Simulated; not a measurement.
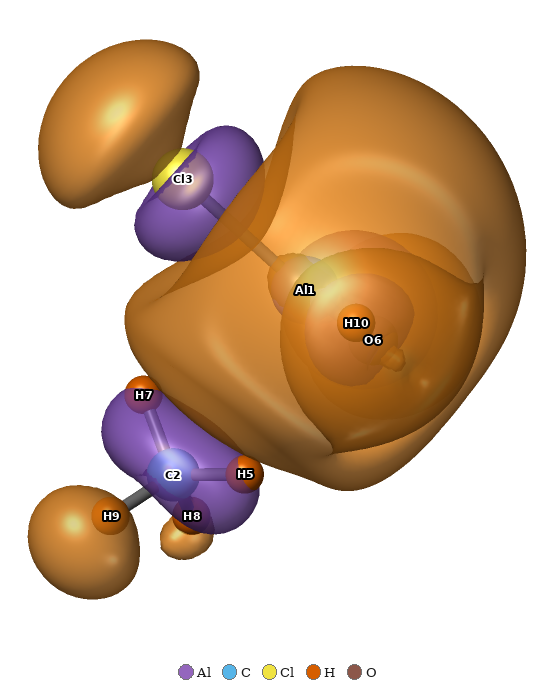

The picture shows: AlCl$_{2}$HO···CH$_{4}$. One frontier orbital at ±0.05 Å⁻³ᐟ² (orange and purple are the two phases), seen at an oblique angle.

The product side of a reaction path; geometry: PBE0-D4/def2-TZVP.

Theory: RKS PBE0-D4/def2-TZVPP.

The calculation's input:

```
crystal:
  periodic: [false, false, false]
  atoms:
    - {symbol: Al, position_ang: [-1.321296, 0.379859, 0.106497]}
    - {symbol: C, position_ang: [1.499590, -0.017445, -0.176132]}
    - {symbol: Cl, position_ang: [-1.794728, 0.451353, -1.927462]}
    - {symbol: Cl, position_ang: [-0.959852, 2.146530, 1.138822]}
    - {symbol: H, position_ang: [0.884620, -0.594499, 0.522735]}
    - {symbol: O, position_ang: [-1.569762, -1.029097, 0.993819]}
    - {symbol: H, position_ang: [0.917205, 0.489432, -0.953109]}
    - {symbol: H, position_ang: [2.063232, 0.727810, 0.380536]}
    - {symbol: H, position_ang: [2.167262, -0.716373, -0.678763]}
    - {symbol: H, position_ang: [-1.886370, -1.837470, 0.593057]}
basis:
  gaussian: {orbitals: def2-TZVPP}
hamiltonian: {xc: pbe0, dispersion: d4}
output: {orbitals: {seedname: orbitals}}
```

Run with:

```sh
dft run in.yaml --threads 8 --pin off --events-out ev --progress --plain --max-ram 19148MiB
```

Question: Which orbital is it: HOMO or LUMO?

Answer: The LUMO, at −0.44 eV. Its weight (Hirshfeld) is mainly on Al1 (about 40 %), Cl3 (about 15 %), Cl4 (about 15 %), O6 (about 10 %) and H10 (about 10 %).

The PBE0-D4/def2-TZVPP run behind this (10 atoms in its input) took 4.5 s on 8 threads of Intel Xeon at 2.5 GHz. The host was shared, so the time is rough. The program was a development build.
